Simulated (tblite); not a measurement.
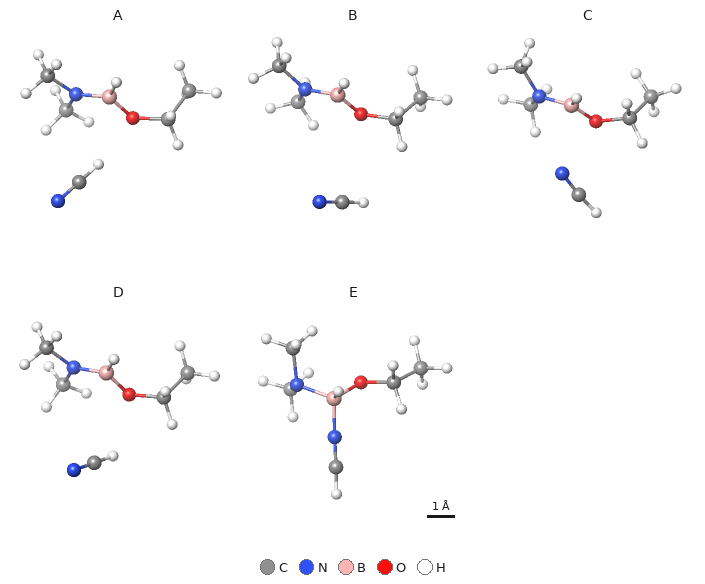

5 geometries from one relaxation of C₅H₁₃BN₂O, in shuffled order. The picture is a ball-and-stick view, seen face on.

Level of theory: GFN2-xTB geometry optimisation, gas phase in tblite. 

Order the frames from highest to lowest energy.

Answer. E, C, B, D, A. They are steps 0, 38, 75, 127, 204, at +33.4 kcal/mol, +15.6 kcal/mol, +4.47 kcal/mol, +1.62 kcal/mol relative to the last. The largest move after the best rigid fit is that of an N atom, 2.31 Å. By element the largest moves are N 2.31 Å, H 2.04 Å, B 1.03 Å, C 0.95 Å, O 0.57 Å. Some distances before and after: B–N 1.492 → 4.490 Å, B–N 1.570 → 1.395 Å, B–O 1.494 → 1.370 Å, C–H 1.118 → 1.087 Å. Bonds break: B–N (1.49 → 4.49 Å). Among the angles between lasting bonds that change: B–N–C 110.2° → 124.1°, N–B–H 108.0° → 120.2°, B–O–C 109.8° → 121.8°. Among other motions, groups turn about C–O by about 100°. Over 204 geometry steps the energy falls by 33.4 kcal/mol. Cost: 1.7 s on 1 thread of Arm Neoverse V1, with other jobs on the host.
